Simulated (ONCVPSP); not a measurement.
# Germanium: generating and testing an ONCV potential

Do these settings give a usable potential? It is generated, then checked for transferability, scattering, ghosts and hardness.

Method: ONCVPSP 4.0.1.1 (patched build), PBE, scalar-relativistic.

**1. The design**

Typed settings, in words:

```json
{
 "element": "germanium (Ge, Z = 32)",
 "type": "optimised norm-conserving Vanderbilt (ONCV)",
 "frozen core": "[Ne]",
 "valence charge": "22",
 "reference configuration": "3s2 3p6 3d10 4s2 4p2",
 "partial waves": "3s+4s: rc 1.05 bohr, ncon 4, nbas 8, qcut 9.5 1/bohr, 2 projectors; 3p+4p: rc 0.40 bohr, ncon 4, nbas 8, qcut 27.2 1/bohr, 2 projectors; 3d: rc 0.80 bohr, ncon 4, nbas 8, qcut 21.3 1/bohr, 2 projectors, debl 3.9 Ha",
 "local potential": "polynomial inside 0.30 bohr (lpopt 3, dvloc0 0 Ha)",
 "core correction": "Teter function, fcfact 1.75, rcfact 1.45"
}
```

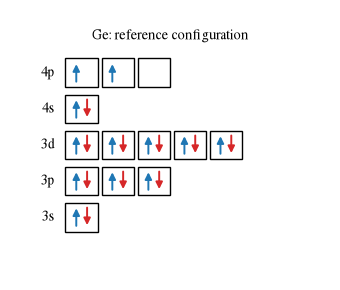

The outer shells as boxes. The arrows follow Hund's rule for the drawing; the calculation itself is spin-unpolarised.

**2. Generating the potential**

Ge.dat

```
# ATOM AND REFERENCE CONFIGURATION
# atsym  z   nc   nv     iexc    psfile
  Ge 32.00    3    5        4      upf
#
#   n    l    f
    1    0    2.00
    2    0    2.00
    2    1    6.00
    3    0    2.00
    3    1    6.00
    3    2   10.00
    4    0    2.00
    4    1    2.00
#
# PSEUDOPOTENTIAL AND OPTIMIZATION
# lmax
    2
#
#   l,   rc,      ep,       ncon, nbas, qcut
    0    1.05    0.00    4    8    9.50
    1    0.40    0.00    4    8   27.20
    2    0.80    0.00    4    8   21.30
#
# LOCAL POTENTIAL
# lloc, lpopt,  rc(5),   dvloc0
    4    3    0.30    0.00
#
# VANDERBILT-KLEINMAN-BYLANDER PROJECTORs
# l, nproj, debl
    0    2    3.50
    1    2    2.80
    2    2    3.90
#
# MODEL CORE CHARGE
# icmod, fcfact, rcfact
    3    1.75    1.45
#
# LOG DERIVATIVE ANALYSIS
# epsh1, epsh2, depsh
   -8.00    5.00    0.04
#
# OUTPUT GRID
# rlmax, drl
    6.00    0.01
#
# TEST CONFIGURATIONS
# ncnf
    4
# nvcnf
#   n    l    f
    5
    3    0    2.00
    3    1    6.00
    3    2   10.00
    4    0    2.00
    4    1    1.00
#
    5
    3    0    2.00
    3    1    6.00
    3    2   10.00
    4    0    2.00
    4    1    0.00
#
    5
    3    0    2.00
    3    1    6.00
    3    2   10.00
    4    0    1.00
    4    1    0.00
#
    5
    3    0    2.00
    3    1    6.00
    3    2    9.00
    4    0    2.00
    4    1    2.00
#
```

On the command line:

```console
$ oncvpsp.x < Ge.dat > Ge.out
```

What the program wrote to Ge.out (without the consistency checks and plot data):

```text
ONCVPSP  (Optimized Norm-Conservinng Vanderbilt PSeudopotential)
scalar-relativistic version 4.0.1.1, modified

#   n    l    f        energy (Ha)
    1    0    2.00    -4.0281571E+02
    2    0    2.00    -5.0412488E+01
    2    1    6.00    -4.4051811E+01
    3    0    2.00    -6.1919266E+00
    3    1    6.00    -4.2489733E+00
    3    2   10.00    -1.0771536E+00
    4    0    2.00    -4.3112376E-01
    4    1    2.00    -1.4315416E-01

Reference configufation results
  iterations    25
  all-electron total energy (Ha)   -2.09883316D+03

Begin loop to  construct optimized pseudo wave functions
and semi-local pseudopoentials for all angular momenta

Calculating optimized projector #   1

 for l=   0

    Fraction of norm inside rc  0.950306
    Optimizing pswf for qcut=   9.48 a_B^-1,  ecut=  44.98 Ha
    Residual kinetic energy error=  1.33D-04 Ha

    Energy error per electron        Cutoff
         Ha          eV             Ha
         0.01000     0.27211       16.22
         0.00100     0.02721       35.23
         0.00010     0.00272       50.36
         0.00001     0.00027      157.55

Calculating optimized projector #   2

 for l=   0

    Fraction of norm inside rc  0.054088
    Optimizing pswf for qcut=   9.48 a_B^-1,  ecut=  44.98 Ha
    Residual kinetic energy error=  1.37D-04 Ha

    Energy error per electron        Cutoff
         Ha          eV             Ha
         0.01000     0.27211       13.53
         0.00100     0.02721       33.79
         0.00010     0.00272       47.71
         0.00001     0.00027      173.40

Calculating optimized projector #   1

 for l=   1

    Fraction of norm inside rc  0.140103
    Optimizing pswf for qcut=  27.19 a_B^-1,  ecut= 369.75 Ha
    Residual kinetic energy error=  6.26D-03 Ha

    Energy error per electron        Cutoff
         Ha          eV             Ha
         0.01000     0.27211      349.69
         0.00100     0.02721     1155.60
         0.00010     0.00272     1561.11
         0.00001     0.00027     2377.78

Calculating optimized projector #   2

 for l=   1

    Fraction of norm inside rc  0.006298
    Optimizing pswf for qcut=  27.19 a_B^-1,  ecut= 369.75 Ha
    Residual kinetic energy error=  1.70D-04 Ha

    Energy error per electron        Cutoff
         Ha          eV             Ha
         0.01000     0.27211      199.42
         0.00100     0.02721      300.64
         0.00010     0.00272      691.18
         0.00001     0.00027     1694.20

   Wellstate for l =  2  n =  5
     eigenvalue =   2.8228
     asymptotic potential =   3.3228
     half-point radius =  2.6999

Calculating optimized projector #   1

 for l=   2

    Fraction of norm inside rc  0.654873
    Optimizing pswf for qcut=  21.32 a_B^-1,  ecut= 227.27 Ha
    Residual kinetic energy error=  2.93D-07 Ha

    Energy error per electron        Cutoff
         Ha          eV             Ha
         0.01000     0.27211      139.09
         0.00100     0.02721      166.44
         0.00010     0.00272      187.68
         0.00001     0.00027      204.27

Calculating optimized projector #   2

 for l=   2

    Fraction of norm inside rc  0.044041
    Optimizing pswf for qcut=  21.32 a_B^-1,  ecut= 227.27 Ha
    Residual kinetic energy error=  1.93D-07 Ha

    Energy error per electron        Cutoff
         Ha          eV             Ha
         0.01000     0.27211      119.00
         0.00100     0.02721      152.47
         0.00010     0.00272      179.22
         0.00001     0.00027      200.18

Construct Vanderbilt / Kleinmman-Bylander projectors

B matrix Hermiticity error, ll=   0
   1   2    1.0145E-03

  Orthonormal projector coefficients  5.2854E+01  3.7598E+00

B matrix Hermiticity error, ll=   1
   1   2    4.0986E-04

  Orthonormal projector coefficients -1.6043E+02  4.0174E+01

B matrix Hermiticity error, ll=   2
   1   2   -5.9951E-04

  Orthonormal projector coefficients -2.1492E+01 -9.2865E+00

Model core correction analysis
  based on d2Exc/dn_idn_j

d2excae - all-electron derivatives

   -4.648929D-02   -4.352233D-02   -3.467127D-02   -2.695148D-03
   -1.221548D-03
   -4.352246D-02   -4.229307D-02   -3.426793D-02   -3.107600D-03
   -1.380043D-03
   -3.467157D-02   -3.426811D-02   -3.327379D-02   -5.844769D-03
   -2.590945D-03
   -2.695004D-03   -3.107385D-03   -5.844301D-03   -3.187473D-02
   -2.444178D-02
   -1.221536D-03   -1.380006D-03   -2.590760D-03   -2.444037D-02
   -2.623767D-02

d2excps - pseudofunction derivatives with no core correction

   -5.026188D-02   -4.447331D-02   -3.900888D-02   -3.335776D-03
   -1.364499D-03
   -4.447389D-02   -4.334991D-02   -3.730274D-02   -3.207145D-03
   -1.415462D-03
   -3.900898D-02   -3.730272D-02   -3.623273D-02   -6.069833D-03
   -2.719105D-03
   -3.335518D-03   -3.206958D-03   -6.069376D-03   -3.193261D-02
   -2.443891D-02
   -1.364513D-03   -1.415434D-03   -2.718924D-03   -2.443750D-02
   -2.623919D-02

rms 2nd derivative error    1.821896E-03

rmatch, rhocmatch    0.3005  139.5118

Teter function model core charge with specified parameters

d2excps - pseudofunction derivatives with core correction

   -4.426973D-02   -4.126677D-02   -3.710198D-02   -2.759627D-03
   -1.234348D-03
   -4.126671D-02   -4.154101D-02   -3.622039D-02   -2.897444D-03
   -1.339606D-03
   -3.710204D-02   -3.622052D-02   -3.489268D-02   -5.913703D-03
   -2.666186D-03
   -2.759472D-03   -2.897217D-03   -5.913238D-03   -3.187650D-02
   -2.442687D-02
   -1.234328D-03   -1.339570D-03   -2.666004D-03   -2.442546D-02
   -2.623597D-02

rms 2nd derivative error    1.230445E-03

Pseudoatom total energy -294.471221

Diagnostic tests using Vanderbilt-Kleinman-Bylander pseudopotentials
  1 or more projectors used as specified by nproj input data

   l    rcore       rmatch      e in        delta e   norm test  slope test

   0   1.0555193   1.0875672  -6.1919266   0.0000008   1.0002354   1.0002115
   0   1.0555193   1.0875672  -0.4311238   0.0000064   1.0001323   1.0001573

   1   0.4004915   0.4126513  -4.2489733   0.0012645   1.0004662   1.0003555
   1   0.4004915   0.4126513  -0.1431542   0.0000932   1.0004316   1.0000223

   2   0.8016025   0.8259409  -1.0771536  -0.0000389   1.0002184   1.0002274
   2   0.8016025   0.8259409   2.8228464  -0.0000832   1.0006288   1.0006288

 Testing for bound ghosts
   n   l    E NL Schr. Eq   E Basis Diag.   E Cutoff

   1   0       -6.191926       -6.191554    237.16
   2   0       -0.431117       -0.263401    237.16

       1                      -40.864467   1866.20  WARNING - GHOST(-)
   2   1       -4.247709       -3.718686   1866.20
   3   1       -0.143061       10.705322   1866.20

   3   2       -1.077193       -1.061445    535.80

 Testing for highly-localized positive-energy ghosts
       l    <radius>/rc     E Basis Diag.   E Cutoff

       0        0.173307       -0.030295    237.16  WARNING - GHOST(+)

Test configuration 0

   n   l     f        eae           eps        diff
   1   0  2.0000 -402.81570560
   2   0  2.0000  -50.41248757
   2   1  6.0000  -44.05181077
   3   0  2.0000   -6.19192659   -6.19192580    7.88D-07
   3   1  6.0000   -4.24897334   -4.24770884    1.26D-03
   3   2 10.0000   -1.07715362   -1.07719255   -3.89D-05
   4   0  2.0000   -0.43112376   -0.43111738    6.38D-06
   4   1  2.0000   -0.14315416   -0.14306093    9.32D-05

    Total energies and differences
      AE_ref= -2.09883316D+03  AE_tst= -2.09883316D+03  dif=  0.00D+00
      PS_ref= -2.94471221D+02  PS_tst= -2.94471221D+02  dif=  3.41D-13
      PSP excitation error= -3.41D-13

Test configuration 1

   n   l     f        eae           eps        diff
   1   0  2.0000 -403.15060002
   2   0  2.0000  -50.74465659
   2   1  6.0000  -44.38432619
   3   0  2.0000   -6.52362329   -6.52325905    3.64D-04
   3   1  6.0000   -4.58069972   -4.57916880    1.53D-03
   3   2 10.0000   -1.40818962   -1.40806469    1.25D-04
   4   0  2.0000   -0.72980429   -0.72972187    8.24D-05
   4   1  1.0000   -0.41315242   -0.41297215    1.80D-04

    Total energies and differences
      AE_ref= -2.09883316D+03  AE_tst= -2.09855959D+03  dif=  2.74D-01
      PS_ref= -2.94471221D+02  PS_tst= -2.94197750D+02  dif=  2.73D-01
      PSP excitation error=  9.89D-05

Test configuration 2

   n   l     f        eae           eps        diff
   1   0  2.0000 -403.55957955
   2   0  2.0000  -51.14734444
   2   1  6.0000  -44.78776752
   3   0  2.0000   -6.92516083   -6.92413011    1.03D-03
   3   1  6.0000   -4.98220147   -4.98016348    2.04D-03
   3   2 10.0000   -1.80786425   -1.80745426    4.10D-04
   4   0  2.0000   -1.07491036   -1.07471499    1.95D-04

    Total energies and differences
      AE_ref= -2.09883316D+03  AE_tst= -2.09799220D+03  dif=  8.41D-01
      PS_ref= -2.94471221D+02  PS_tst= -2.93630528D+02  dif=  8.41D-01
      PSP excitation error=  2.60D-04

Test configuration 3

   n   l     f        eae           eps        diff
   1   0  2.0000 -404.08879965
   2   0  2.0000  -51.66384468
   2   1  6.0000  -45.30535013
   3   0  2.0000   -7.44173834   -7.44035777    1.38D-03
   3   1  6.0000   -5.49827965   -5.49569985    2.58D-03
   3   2 10.0000   -2.31871468   -2.31812000    5.95D-04
   4   0  1.0000   -1.48670540   -1.48649338    2.12D-04

    Total energies and differences
      AE_ref= -2.09883316D+03  AE_tst= -2.09671363D+03  dif=  2.12D+00
      PS_ref= -2.94471221D+02  PS_tst= -2.92352033D+02  dif=  2.12D+00
      PSP excitation error=  3.35D-04

Test configuration 4

psatom: WARNING lschvkbb convergence error n,l,iter=   2   0  20
ea(ii),et,emin,emax -8.214972E-01 -8.450810E-01 -8.450810E-01 -8.450810E-01
run_config: WARNING for fully non-local PS atom, stg. 2
 WARNING no output for configuration 5
```

It took 5.8 s on 1 thread of Intel Xeon 6975P-C, shared host.

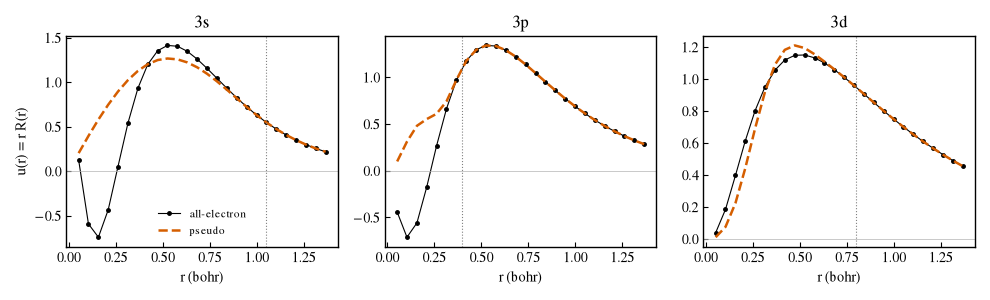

All-electron and pseudo partial waves (3s, 3p, 3d), with the matching radii dotted. The curves join 26 sampled radii, too few to resolve the innermost nodes.

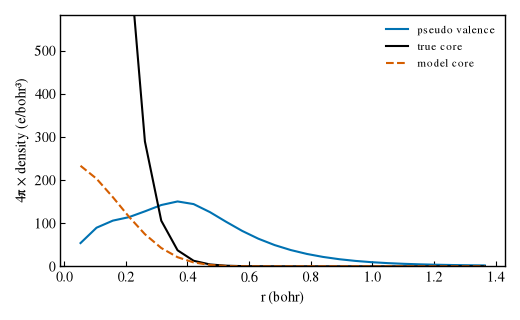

Valence density, true core and model core. The true core is left out near the nucleus, where the program caps it.

**3. The configuration tests of the same run**

1 test gave no usable energy difference (3s2 3p6 3d9 4s2 4p2).

Excitation and ionisation energies from 3s2 3p6 3d10 4s2 4p2, with the error of the potential.

| valence configuration | charge | ΔE all-electron (eV) | error AE − PS (meV) |
| --- | --- | --- | --- |
| 3s2 3p6 3d10 4s2 4p1 | +1 | 7.444 | +2.7 |
| 3s2 3p6 3d10 4s2 4p0 | +2 | 22.883 | +7.1 |
| 3s2 3p6 3d10 4s1 4p0 | +3 | 57.675 | +9.1 |

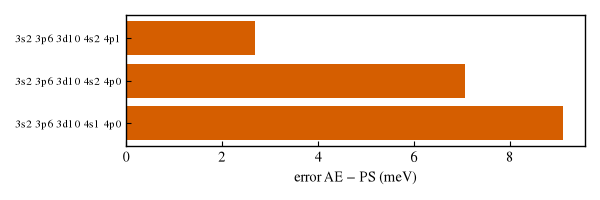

Error of the potential in each test configuration.

**4. Scattering by logarithmic derivatives**

Taken from the files of the generation run. The phase is arctan(r·R′/R) of the radial function R, unwrapped, with energies in Ha. A pole is an energy at which the radial function vanishes at the test radius. The pseudo phase is shifted by a multiple of π to meet the all-electron one at the reference energy. Levels narrower than the energy grid can be missing from the poles. The last column is the largest difference on the grid between −0.5 and +0.5 Ha.

| channel | radius (bohr) | reference (Ha) | poles AE | poles PS | window around the reference with phases within 0.05 rad (Ha) | largest difference near zero (rad) |
| --- | --- | --- | --- | --- | --- | --- |
| s | 1.07 | -0.43 | -5.29 | -5.30, -0.01 | below 0.0 | 3.139 |
| p | 0.41 | -0.14 | none | none | the whole range | 0.000 |
| d | 0.81 | -1.08 | 2.46 | 2.46 | the whole range | 0.000 |

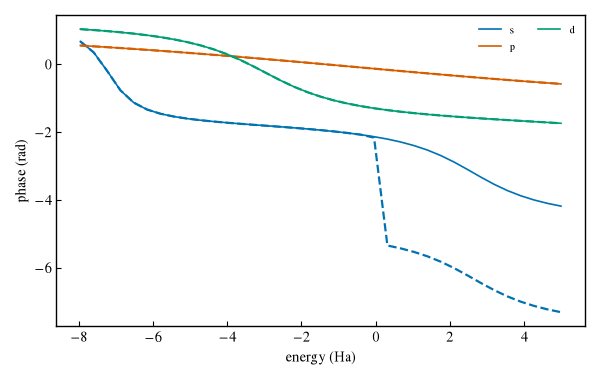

Phases by channel: all-electron solid, pseudo dashed.

**5. Convergence and ghost test**

Read off the output, the cutoffs (Ha) at which the residual kinetic energy of the hardest occupied pseudo-wave falls to 1 and 0.1 mHa per electron: 1156 Ha and 1561 Ha.

The program's own ghost test: GHOST(-) flagged for p at -1112.0 eV; GHOST(+) flagged for s at -0.82 eV.

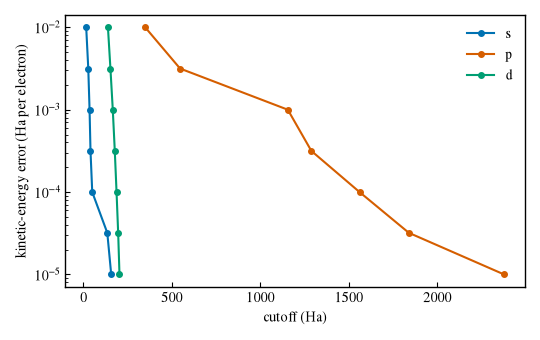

Convergence profile of the first projector's wave in each channel.

**6. Outcome**

| quantity | value |
| --- | --- |
| cutoffs for 1 and 0.1 mHa per electron, occupied waves | 1156 Ha and 1561 Ha |
| bound ghosts | p at -1111.98 eV |
| GHOST(+) flags | s at -1 eV |
| largest miss of a reference level | 34 meV (3p) |
| largest test error (AE − PS) | +9.1 meV, for 3s2 3p6 3d10 4s1 4p0 (1 test unsolved) |
| largest phase difference near zero energy, channels read | 3.139 rad |
| rms error of d²Exc/dn², without and with the model core | 1.82 and 1.23 mHa |

It has a bound ghost (p), a state that the atom doesn't have, and that rules the file out. Already in the reference configuration the 3p level is off by 34 meV. By total energies transferability is good where solved: the largest error is 9.1 meV on 57.7 eV, for 3s2 3p6 3d10 4s1 4p0. Atomic tests can pass in spite of a ghost, since they solve only for the levels asked. Of the tests 1 gave no usable energy difference, which is a warning in itself. By its cutoff, 1156 Ha for the looser tolerance, it is very hard. The 3p wave sets it; 4p needs 301 Ha. Of the channels read, s scatters worst near zero energy, by up to 3.14 rad. A step near π is an extra or missing state, not a misfit of shape. The pseudo curves have a pole with no partner nearby in the atom's: s at -0.01 Ha. The program also flags highly localised states, GHOST(+) (s).
